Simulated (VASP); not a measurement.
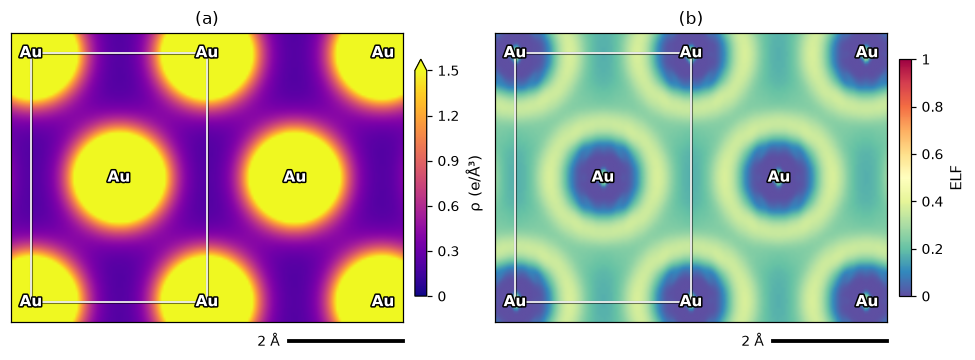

Figure 1: Au. (a) valence electron density; (b) ELF on the (011) plane of the conventional cell.

Space group Im-3m; a generated structure, not necessarily the stable one; changed on purpose from its base cell (volume × 0.88); computed pressure about 37 GPa in this cell.

These are results of VASP, VASP Kohn-Sham DFT of a periodic cell, LDA, VASP PAW LDA potentials, recommended, not measurements.

The density is the valence pseudo-density of a PAW calculation; it isn't the true density close to the nuclei.

**Interpret the plot.**

The section cuts through Au sites.
Au–Au (2.67 Å): the density is about 0.42 e/Å³ at the midpoint; the ELF is about 0.25 at the midpoint; no localised pair shows between them.
Between the atoms the lowest density in this plane is 0.22 e/Å³.

The LDA single point behind this took 6.2 s of wall time on one MPI rank of AMD EPYC 9R45 (Zen 5). Command: `mpirun -np 1 vasp_std > vasp.out`. The host was shared with other jobs.
